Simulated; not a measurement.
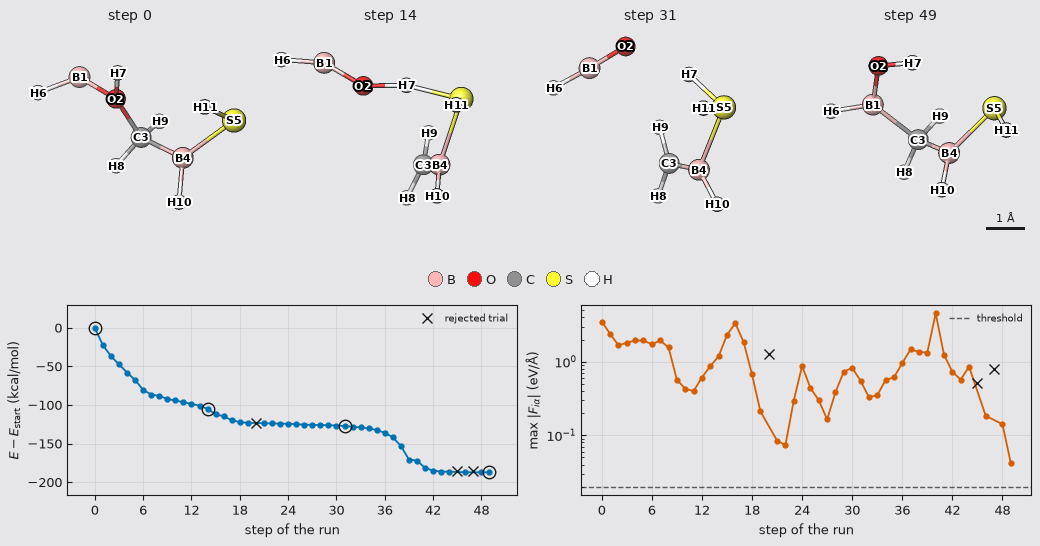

Frames of a relaxation of CH$_{6}$B$_{2}$OS, marked on the history of the run. Style: ball-and-stick. Shown at a tilt.

The run was meant to prepare an end point of a later path (hydrogen shift) calculation, from a guessed geometry; whether the relaxed structure still is that end point isn't judged here.

Theory: RKS BLYP-D4/def2-SVP.

Input
```yaml
crystal:
  periodic: [false, false, false]
  atoms:
    - { symbol: B, position_ang: [-0.2858, 1.5732, 1.3458] }
    - { symbol: O, position_ang: [0.2748, 0.4079, 0.7552] }
    - { symbol: C, position_ang: [-0.5896, -0.0666, -0.2853] }
    - { symbol: B, position_ang: [0.1804, -1.3529, -0.9102] }
    - { symbol: S, position_ang: [1.7957, -1.262, -1.7521] }
    - { symbol: H, position_ang: [-1.0719, 1.5415, 2.2511] }
    - { symbol: H, position_ang: [1.19774, 0.48959, 1.10392] }
    - { symbol: H, position_ang: [-1.5187, -0.3459, 0.1166] }
    - { symbol: H, position_ang: [-0.667, 0.6986, -1.047] }
    - { symbol: H, position_ang: [-0.4603, -2.3972, -0.8478] }
    - { symbol: H, position_ang: [2.4492, -1.5391, -0.5066] }
basis:
  gaussian: { orbitals: def2-SVP }
hamiltonian:
  xc: blyp
  dispersion: d4
relax:
  f_tol: 0.02
  max_steps: 50
```

Command:
```bash
dft run input.yaml --threads 2 --pin off --max-ram 3072MiB --backend cpu --events-out ev --progress --plain --runs-dir out
```

Describe the path.

Answer. The relaxation stopped without meeting its thresholds, so the last structure isn't shown to be converged. It used up its limit of 50 steps. O2 moves most after the best rigid fit: 1.06 Å. By element the largest moves are O 1.06 Å, B 0.89 Å, H 0.85 Å, S 0.63 Å, C 0.27 Å. Among the contacts that change: O2–C3 1.434 → 2.608 Å, B1–B4 3.724 → 2.571 Å, B1–C3 2.333 → 1.610 Å, S5–H11 1.434 → 1.365 Å. New bonds form, among them: B1–C3 (2.33 → 1.61 Å). Bonds break, among them: O2–C3 (1.43 → 2.61 Å). Bond angles that change, for instance: B1–O2–H7 98.8° → 113.5°, B4–S5–H11 89.6° → 99.1°, C3–B4–H10 114.0° → 123.5°. Among other motions, groups turn about B4–S5 by about 85°, B1–O2 by about 75°, C3–B4 by about 25°. Over 46 accepted moves (49 points after the start) the energy falls by 187.2 kcal/mol. The largest force component goes from 3.5 to 0.042 eV/Å. The line search rejected the trial steps at points 20, 45, 47 of the run, counted from 0. Cost: 76 s on 2 threads of Intel(R) Xeon(R) Platinum 8488C (Sapphire Rapids), with other jobs on the host, peak memory 0.17 GiB. From step 0 to 14: H8 moves most (1.39 Å), energy −105.0 kcal/mol. From step 14 to 31: O2 moves most (1.05 Å), energy −22.2 kcal/mol. From step 31 to 49: H11 moves most (1.29 Å), energy −60.0 kcal/mol.
